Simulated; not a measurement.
# Mo(110) / 5.0 Å vacuum / Mo(110): how fine must the k-mesh be?, part 2 of 2

How does the current of Mo(110) / 5.0 Å vacuum / Mo(110) move with the k-mesh?

unnamed code; plane-wave DFT, PBE, PAW files; density and current solved under bias between two reservoirs (Landauer), atoms on ideal sites.

So far. Step 4 (Transmission mesh of span 50 Å): The biased cycles converged, and the potential of a lead differs from one period to the next by at most 99 meV, more than the few hundredths of an eV wanted.

### Step 5. Transmission mesh of span 90 Å

This rung takes 11×11 points for the density and 36×36 for the transmission; the ladder names a rung by the width, 90 Å, that the transmission's count times the spacing of lattice rows has to reach.

The input, input.yaml:

```yaml
crystal:
  lattice:
    - [1.5735, -2.2252650404, 0.0]
    - [1.5735, 2.2252650404, 0.0]
    - [0.0, 0.0, 63.5053008079]
  atoms:
    - { symbol: Mo, position: [0.0, 0.0, 0.110227019] }
    - { symbol: Mo, position: [0.5, 0.5, 0.1452676379] }
    - { symbol: Mo, position: [0.0, 0.0, 0.1803082567] }
    - { symbol: Mo, position: [0.5, 0.5, 0.2153488756] }
    - { symbol: Mo, position: [0.0, 0.0, 0.2503894944] }
    - { symbol: Mo, position: [0.5, 0.5, 0.2854301133] }
    - { symbol: Mo, position: [0.0, 0.0, 0.3204707321] }
    - { symbol: Mo, position: [0.5, 0.5, 0.355511351] }
    - { symbol: Mo, position: [0.0, 0.0, 0.3905519698] }
    - { symbol: Mo, position: [0.5, 0.5, 0.4255925886] }
    - { symbol: Mo, position: [0.0, 0.0, 0.4606332075] }
    - { symbol: Mo, position: [0.0, 0.0, 0.5393667925] }
    - { symbol: Mo, position: [0.5, 0.5, 0.5744074114] }
    - { symbol: Mo, position: [0.0, 0.0, 0.6094480302] }
    - { symbol: Mo, position: [0.5, 0.5, 0.644488649] }
    - { symbol: Mo, position: [0.0, 0.0, 0.6795292679] }
    - { symbol: Mo, position: [0.5, 0.5, 0.7145698867] }
    - { symbol: Mo, position: [0.0, 0.0, 0.7496105056] }
    - { symbol: Mo, position: [0.5, 0.5, 0.7846511244] }
    - { symbol: Mo, position: [0.0, 0.0, 0.8196917433] }
    - { symbol: Mo, position: [0.5, 0.5, 0.8547323621] }
    - { symbol: Mo, position: [0.0, 0.0, 0.889772981] }
kpoints:
  mp_grid: { grid: [11, 11, 1] }
hamiltonian:
  xc: pbe
scf:
  occupations: { method: fermi_dirac, width: 0.1 }
  max_iter: 80
output:
  current_voltage:
    leads: [[4, 6], [15, 17]]
    bias: [0.5]
    kmesh: [36, 36]
    de: 0.036
    electrode_ends: [10, 11]
  write_potential: true
  write_density: true
  volumetric_format: npy
```

Launch:

```bash
> dft run input.yaml --threads 4 --pin off --max-ram 15360MiB --backend cpu --events-out ev --progress --plain --runs-dir out
```

Numbers of over 12 decimals in the logs are rounded to 6 here.

The log of the run:

```text
[...]
Crystal: 22 atoms, lattice volume = 444.722 Å³
Basis set: ecut = 420 eV, 8823 PW (Γ)
Bands: 185, of which v1, the nominal top of the filled ones, is band 154 counted from 1 (153 counted from 0)
Symmetry: 8 space group operations
[...]
k-points: 36 of 121
[...]
SCF iter   1: F=—  HF=-109027.684119 eV  |F-HF|=—  |Δ(HF+E_count)|=         —  Δρ=3.91e-3  dr2=3.95e-1  ethr=1.77e-3  ⟨swp⟩=7.5  Hψ=60921  notcnv=0  defer=215
automatic band count: the SCF goes on with 216 bands, as 185 were too few: the levels above may hold too much charge
[...]
SCF iter   2: F=—  HF=-109027.679031 eV  |F-HF|=—  |Δ(HF+E_count)|=   5.09e-3  Δρ=1.79e-3  dr2=5.74e-2  ethr=1.28e-4  ⟨swp⟩=2.0  Hψ=10811  notcnv=0  defer=267
[...]
SCF iter   8: F=-109027.674633 eV  HF=-109027.674633 eV  |F-HF|=2.14e-8  |Δ(HF+E_count)|=   3.29e-8  Δρ=2.23e-6  dr2=4.68e-8  ethr=3.25e-11  ⟨swp⟩=10.2  Hψ=30685  notcnv=0
SCF 1 converged in 8 iterations: F = -109027.674633 eV  dr2 = 4.68e-8
[...]
bias +0 V, iteration  1: dr2 2.44e-2 eV, mean Fermi level 15.3175 eV
bias +0 V, iteration  2: dr2 7.94e-4 eV, mean Fermi level 15.3189 eV
bias +0 V, iteration  3: dr2 1.65e-4 eV, mean Fermi level 15.3196 eV
bias +0 V, iteration  4: dr2 1.67e-6 eV, mean Fermi level 15.3197 eV
bias +0 V, iteration  5: dr2 2.62e-7 eV, mean Fermi level 15.3198 eV
bias +0 V, iteration  6: dr2 4.99e-8 eV, mean Fermi level 15.3199 eV
bias +0.5 V, iteration  1: dr2 3.05e2 eV, mean Fermi level 15.3054 eV
bias +0.5 V, iteration  2: dr2 2.88e1 eV, mean Fermi level 15.3202 eV
bias +0.5 V, iteration  3: dr2 1.74e0 eV, mean Fermi level 15.3239 eV
bias +0.5 V, iteration  4: dr2 3.34e-2 eV, mean Fermi level 15.3246 eV
bias +0.5 V, iteration  5: dr2 1.15e-3 eV, mean Fermi level 15.3241 eV
bias +0.5 V, iteration  6: dr2 7.54e-5 eV, mean Fermi level 15.3243 eV
bias +0.5 V, iteration  7: dr2 1.10e-5 eV, mean Fermi level 15.3242 eV
bias +0.5 V, iteration  8: dr2 4.33e-7 eV, mean Fermi level 15.3242 eV
bias +0.5 V, iteration  9: dr2 6.87e-8 eV, mean Fermi level 15.3242 eV
transmission: 1410 of 14063 steps passed
transmission: 2813 of 14063 steps passed
[...]
transmission: 14063 of 14063 steps passed
[...]
SCF converged after 8 iterations
Free energy (F): -109027.674633 eV
[...]
Internal energy: -109027.112891 eV  (E = F + TS)
E sigma→0 (E₀):  -109027.393762 eV
Entropy (-TS):   -0.561742 eV (-25.534 meV/atom)
Fermi energy:    15.318690 eV
[...]
--- Band table (eV; the first three rows and the last of 36) ---
  k-point 0: bands = [... 150 lower, 14.4534, 14.6420, 14.6422, 14.6841, 15.0653, 15.1625, 15.1628, 15.3574, ... 58 higher]
  k-point 1: bands = [... 150 lower, 14.4960, 14.4967, 14.6116, 14.8386, 14.9181, 14.9253, 15.1362, 15.3870, ... 58 higher]
  k-point 2: bands = [... 150 lower, 14.4395, 14.4840, 14.5566, 14.5671, 14.8669, 15.0421, 15.0449, 15.1431, ... 58 higher]
  k-point 35: bands = [... 150 lower, 16.1200, 16.1223, 16.3035, 16.3412, 16.4684, 16.4956, 16.5613, 16.5653, ... 58 higher]
--- Current–voltage curve ---
[...]
electrodes : end at 29.25 and 34.25 Å
  density    : 350 bands, filled at a thermal energy of 1.000e-1 eV; current at 300 K
[...]
At 0 V the conductance is 1.5180e-5 S, 2.1676e14 S/m².
```

Run time: 31 min. Hardware: 4 threads of Arm Neoverse V1, shared host; peak memory 7.4 GiB.

This step gave:

| Quantity | Value |
| --- | --- |
| free energy | -109027.6746 eV |
| energy at zero smearing | -109027.3938 eV |
| Fermi energy | 15.32 eV |
| conductance at 0 V | 2.17e14 S/m² |
| conductance at 0 V per cell | 0.1959 G₀ |
| current at 0.5 V | 5.92e-6 A |
| voltage drop at 0.5 V | 0.4292 V |
| I/V at the lowest positive bias, per cell | 0.1529 G₀ |

Cell area 7.003 Å². The current through one cell, I by bias:

```
bias (V)  current through one cell, I (μA)
   0.000                                 0
   0.500                              5.92
```

Curves for up to five of the biases; the window between the two Fermi levels is ±V/2. The transmission per spin, zone mean by energy, zero at the mean Fermi level; read off at these points:

```
energy (eV)    0 V   0.5 V
     -0.540      -  0.0967
     -0.468      -   0.107
     -0.360      -   0.109
     -0.288  0.154   0.108
     -0.216  0.163   0.121
     -0.108  0.170   0.137
     -0.036  0.187   0.147
      0.000  0.199   0.154
      0.036  0.210   0.155
      0.108  0.207   0.167
      0.216  0.228   0.185
      0.288  0.240   0.188
      0.360      -   0.183
      0.468      -   0.203
      0.540      -   0.217
```

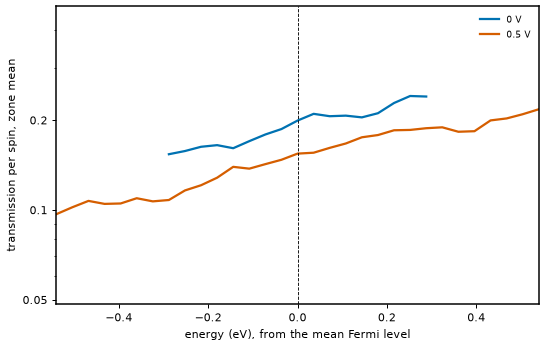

Transmission per spin, zone mean against energy.

Table of open channels of the leads at 0 V, zone mean by energy, zero at the Fermi level:

```
energy (eV)  channels left  channels right
     -0.288           1.01            1.01
     -0.252           1.02            1.02
     -0.216           1.02            1.02
     -0.180           1.03            1.03
     -0.144           1.04            1.04
     -0.108           1.06            1.06
     -0.072           1.07            1.07
     -0.036           1.10            1.10
      0.000           1.12            1.12
      0.036           1.10            1.10
      0.072           1.11            1.11
      0.108           1.10            1.10
      0.144           1.08            1.08
      0.180           1.08            1.08
      0.216           1.22            1.22
      0.252           1.30            1.30
      0.288           1.35            1.35
```

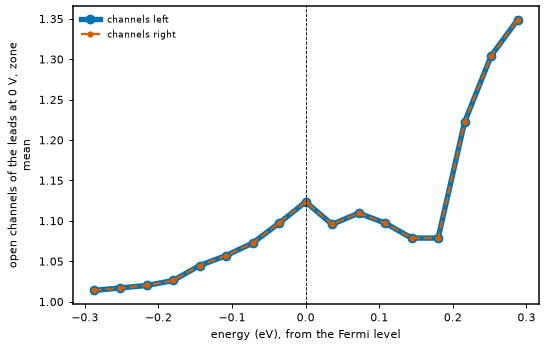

Open channels of the leads at 0 V, zone mean, plotted against energy.

Table of Hartree potential energy less that at 0 V, planar mean, 0.5 V by z:

```
z (Å)  Hartree potential energy less that at 0 V, planar mean, 0.5 V (eV)
    5                                                               0.242
   10                                                               0.253
   15                                                               0.240
   20                                                               0.224
   25                                                               0.198
   30                                                               0.158
   35                                                              -0.183
   40                                                              -0.202
   45                                                              -0.223
   50                                                              -0.240
   55                                                              -0.244
   60                                                              -0.171
```

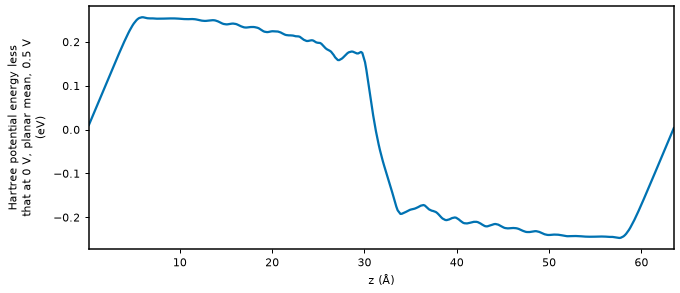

Hartree potential energy less that at 0 V, planar mean, 0.5 V against z.

The conductance at 0 V is 2.2e14 S/m², 1.5 % under the 2.2e14 S/m² of the last finished run.

### Step 6. Current against the setting

This step: plane-wave DFT, PBE, PAW files; density and current solved under bias between two reservoirs (Landauer), atoms on ideal sites; current against the mesh across the current.

Current at 0.5 V against span of the transmission's mesh:

```
span of the transmission's mesh (Å)  current at 0.5 V (μA)
                               12.0                   6.99
                               25.0                   4.89
                               50.0                   5.61
                               90.0                   5.92
```

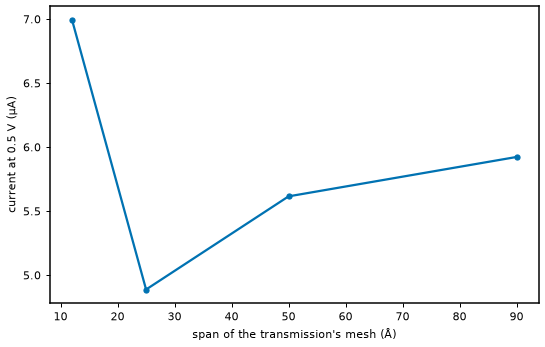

Current at 0.5 V against span of the transmission's mesh.

Conductance at 0 V against span of the transmission's mesh:

```
span of the transmission's mesh (Å)  conductance at 0 V (S/m²)
                               12.0                     2.9e14
                               25.0                     2.3e14
                               50.0                     2.2e14
                               90.0                     2.2e14
```

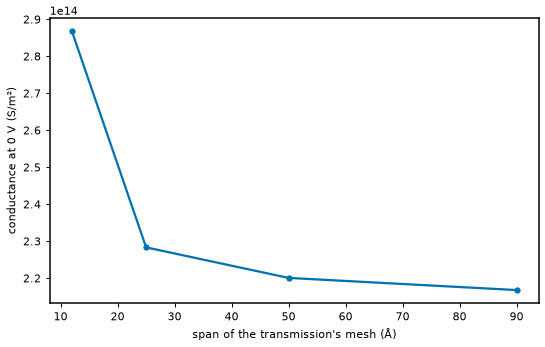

Conductance at 0 V against span of the transmission's mesh.

### Step 7. What came out

* current at 0.5 V, least span asked of the mesh across the current 50 Å: 5.615 µA
* current at 0.5 V, least span asked of the mesh across the current 90 Å: 5.922 µA

What this shows: Over the ladder the current at 0.5 V spans 43 %. Against the dearest finished run (31 min), the cheapest (3.5 min) is 18 % off in the current and the next-dearest (14 min) 5.2 %. The dearest run is a reference, not a converged limit. Both meshes change along the ladder, but the two middle rungs share the density's mesh: between them the current moves by 15 %, the effect of the transmission's mesh alone. On every other k-point the current of the dearest run differs by up to 1.8 % (at 0.5 V), a sign, though no proof, that the mesh serves. The drop across the junction at 0.5 V runs from 0.429 to 0.445 V, and the leads' misfit from 56 to 99 meV.

[Logs are printed without paths, hosts, clocks, repeated set-up lines and the standing remarks that a program may print on its own settings, such as how far it seeks lower states.]

[Hosts, paths, dates, database ids (printed as entryN), source tags and the programs' standing remarks are cut or masked in the printed files.]
